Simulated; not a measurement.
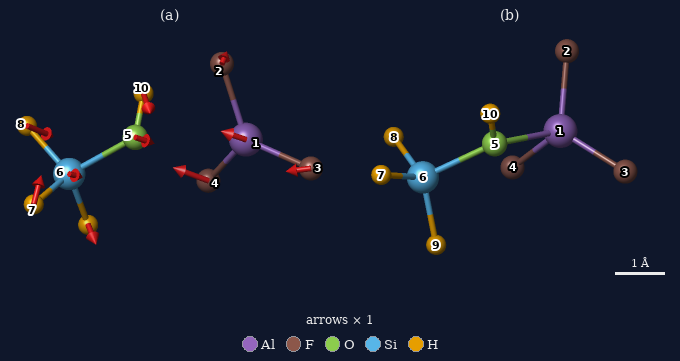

The structure of AlSiH4OF3 before (left) and after (right) a relaxation, at one scale. The red arrows give the displacements, at their true length.

A ball-and-stick model, seen at a tilt.

The run was meant to prepare an end point of a later path (reaction) calculation, from a guessed geometry; whether the relaxed structure still is that end point isn't judged here.

Level of theory: RKS PBE-D4/6-31G* in the program.

Input file:
```yaml
crystal:
  periodic: [false, false, false]
  atoms:
    - { symbol: Al, position_ang: [0.077448, 0.390648, -0.056532] }
    - { symbol: F, position_ang: [-0.191211, 0.221962, 1.593444] }
    - { symbol: F, position_ang: [1.49875, 1.024024, -0.610667] }
    - { symbol: F, position_ang: [-1.181761, 0.088988, -1.086314] }
    - { symbol: O, position_ang: [0.402159, -2.426216, 0.78381] }
    - { symbol: Si, position_ang: [-0.735026, -3.460785, 0.063712] }
    - { symbol: H, position_ang: [-0.074179, -4.787371, -0.140198] }
    - { symbol: H, position_ang: [-1.937296, -3.614543, 0.949996] }
    - { symbol: H, position_ang: [-1.176725, -2.921129, -1.261571] }
    - { symbol: H, position_ang: [0.05484, -1.883578, 1.53942] }
basis:
  gaussian: { orbitals: "6-31G*" }
hamiltonian:
  xc: pbe
  dispersion: d4
relax:
  f_tol: 0.03
  max_steps: 50
```

Run as
```bash
dft run input.yaml --threads 2 --pin off --max-ram 3072MiB --backend cpu --events-out ev --progress --plain --runs-dir out
```

Q: Describe what moved and what it gained.

A: H10 moves most after the best rigid fit: 0.91 Å. By element the largest moves are H 0.91 Å, F 0.84 Å, Al 0.60 Å, O 0.52 Å, Si 0.40 Å. Some distances before and after: Al1–O5 2.957 → 1.932 Å, Al1–Si6 3.938 → 3.107 Å, O5–Si6 1.698 → 1.761 Å, Al1–F4 1.654 → 1.695 Å. New bonds form, among them: Al1–O5 (2.96 → 1.93 Å). Bond angles that change, for instance: H8–Si6–H9 108.8° → 115.6°, O5–Si6–H7 107.6° → 101.0°, F3–Al1–F4 121.1° → 116.5°. Among other motions, groups turn about O5–Si6 by about 110°. The energy falls by 22.7 kcal/mol in 22 accepted moves (23 points after the start). The largest force component goes from 0.93 to 0.019 eV/Å. The line search rejected the trial step at point 8 of the run, counted from 0. Cost: 46 s on 2 threads of Intel(R) Xeon(R) CPU @ 2.60GHz (Ice Lake) (shared host), peak memory 0.17 GiB.
